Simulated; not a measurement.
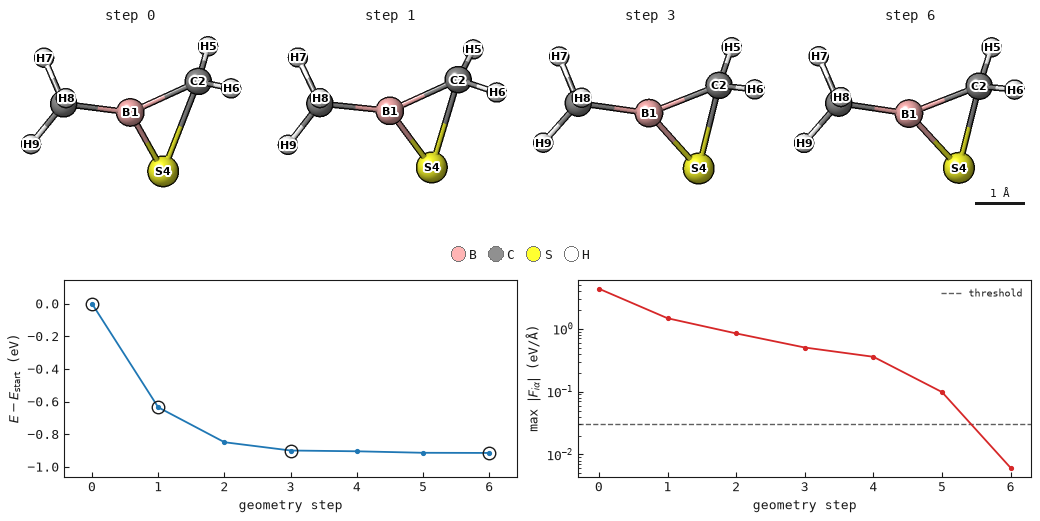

Frames of a relaxation of C$_{2}$H$_{5}$BS, marked on the history of the run. The picture is a ball-and-stick view, seen at a tilt.



Computed with RKS PBE-D4/def2-SVP. Settings: force threshold 0.03 eV/Å; at most 250 steps.

Q: Describe the path.

A: The S atom moves most after the best rigid fit: 0.34 Å. Largest moves by element: S 0.34 Å, H 0.16 Å, C 0.11 Å, B 0.04 Å. Near-neighbour distances that change, for instance: C–S 2.129 → 1.896 Å, B–S 1.631 → 1.769 Å, B–C 1.464 → 1.553 Å, C–H 1.060 → 1.106 Å. Among the angles between lasting bonds that change: C–B–S 84.6° → 69.4°, C–B–S 131.1° → 143.8°, B–C–S 49.7° → 60.8°. After 6 geometry steps the energy has fallen by 0.915 eV. The largest force component goes from 4.3 to 0.0061 eV/Å. From step 0 to 1: the S atom moves most (0.19 Å), energy −0.635 eV. From step 1 to 3: the S atom moves most (0.15 Å), energy −0.265 eV. From step 3 to 6: an H atom moves most (0.02 Å), energy −0.015 eV.

```json
{"step": "0", "E − E(0), eV": "0.0000", "largest force component, eV/Å": "4.3355"}
{"step": "1", "E − E(0), eV": "-0.6351", "largest force component, eV/Å": "1.4701"}
{"step": "2", "E − E(0), eV": "-0.8491", "largest force component, eV/Å": "0.8430"}
{"step": "3", "E − E(0), eV": "-0.8999", "largest force component, eV/Å": "0.5030"}
{"step": "4", "E − E(0), eV": "-0.9046", "largest force component, eV/Å": "0.3581"}
{"step": "5", "E − E(0), eV": "-0.9138", "largest force component, eV/Å": "0.0983"}
{"step": "6", "E − E(0), eV": "-0.9148", "largest force component, eV/Å": "0.0061"}
```

A run of the calculation behind this (9 atoms in its input) needed 15 s on 2 threads of Intel Xeon Platinum 8259CL. Command: `dft run in.yaml --threads 2 --pin off --events-out ev --progress --plain --max-ram 4352MiB`. The host was shared, and the program was a development build.
